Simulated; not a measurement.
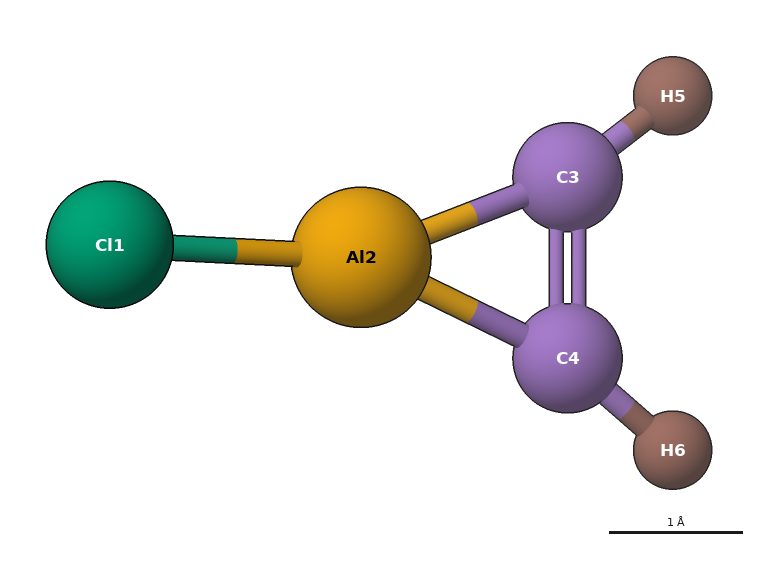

Atoms carry their numbers in the input. Computed geometry: PBE0-D4/def2-TZVP optimisation.

Q: Describe the coordination of atom 3.

A: C3 has 3 neighbours (Al2 at 1.84, C4 at 1.38, H5 at 1.09 Å); the arrangement is T-shaped.

Q: Which bond is the longest?

A: Cl1–Al2, 2.073 Å.

Q: What is the dihedral angle Cl1–Al2–C4–C3?

A: 180° in size, that is anti.

Timing: the PBE0-D4/def2-TZVP relaxation behind this (6 atoms in its input) took 18 s (wall time) on 2 threads of Arm Neoverse V1. The host was shared with other jobs. The program was a development build.
